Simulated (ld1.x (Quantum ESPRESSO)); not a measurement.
Ld1.x (Quantum ESPRESSO) 7.5 input:

```
 &input
   title='At', zed=85., rel=1, dft='PBE', iswitch=3,
   config='[Xe] 4f14 5d10 6s2 6p3'
 /
 &inputp
   pseudotype=2, tm=.false., lloc=0,
   nlcc=.true., rcore=1.10
 /
3
6P  2  1   3.00   0.00  1.95  1.95  0.0
5D  3  2  10.00   0.00  1.35  1.35  0.0
6S  1  0   2.00   0.00  1.70  1.70  0.0
 &test
   configts(1)='5d10 6s2 6p3'
 /
```

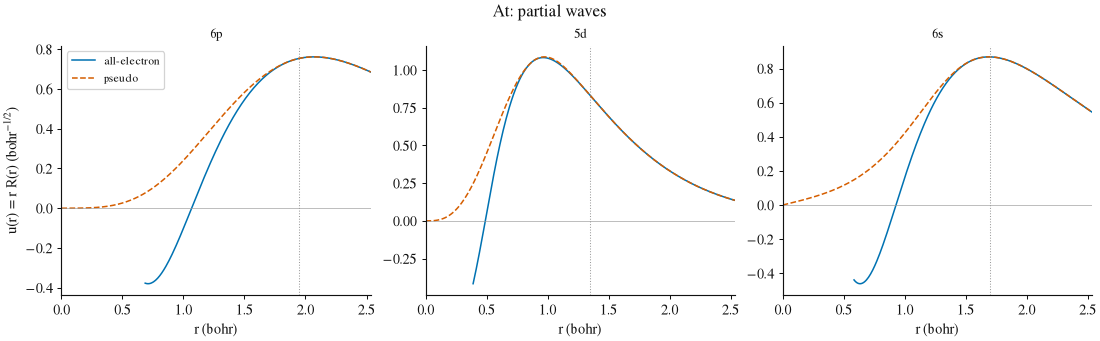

Partial waves u(r) = r R(r), all-electron (solid) and pseudo (dashed). Dotted lines mark the matching radii. The all-electron curves start outside the innermost oscillations, which aren't drawn.

Pseudo-waves: 6p has no node; 5d has no node; 6s has no node.

* Cutoffs needed: 90 Ry and 140 Ry (the cutoffs, on a coarse ladder, from which the occupation-weighted sum of valence levels, in a spherical-Bessel basis at the reference potential, stays within 10 and 1 mRy of its value at 400 Ry)
* Ghost test: no ghost state below the valence levels in the p, d, s, f channels (spherical-Bessel basis up to 400 Ry, 20 bohr box)
* Largest excitation error: +28 meV (all-electron minus pseudo) for 5d10 6s2 6p5.3, out of 7 test configurations

Run time: the calculation behind this took 1.9 s of wall time on one thread (processor not recorded). Launch command: `ld1.x < At.in > At.out`.
